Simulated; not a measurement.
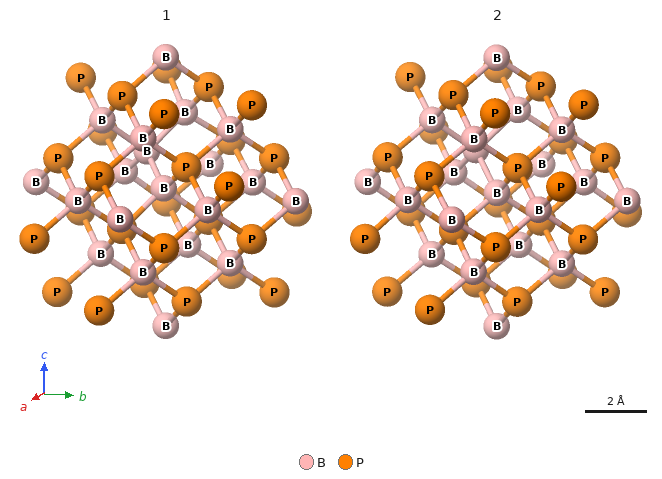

Two geometries of a defect cell of composition B33P31 (cell charge +1), drawn at one scale. One is the start of a relaxation, the other its converged end. Style: ball-and-stick. Shown: the atoms within 5.0 Å of the atom that moves most (axes of the cell of the calculation (origin shifted)), slightly off an axis.

Theory: DFT, PBEsol, PAW, plane waves. (plane-wave cutoff 420 eV; k-point mesh 1 × 1 × 1; mesh shifted by (0.25, 0.25, 0.25); collinear spin; atoms relaxed in a fixed cell; force threshold 0.03 eV/Å; at most 80 steps)

### Which of the two is the end point?

Structure 1 is the relaxed one. The largest move is that of a B atom, 0.18 Å roughly along [−1 −2 2]. Largest moves by element: B 0.18 Å, P 0.07 Å. The cell stays as it was. Some distances before and after: B–B 1.922 → 1.730 Å, B–B 1.970 → 1.810 Å, B–P 1.896 → 1.977 Å, B–B 1.972 → 2.050 Å. Bond angles that change, for instance: B–B–P 108.6° → 116.8°, B–B–P 109.7° → 116.8°, B–B–B 109.4° → 102.6°. Over 6 geometry steps the energy falls by 1.156 eV per cell of the calculation. The largest force component goes from 1.5 to 0.01 eV/Å. The run took 55 s on 7 threads of Arm Neoverse-V2, peak memory 1.9 GiB.

Limits of the set-up: the cell is charged, on a uniform background, and energies carry no finite-size correction.
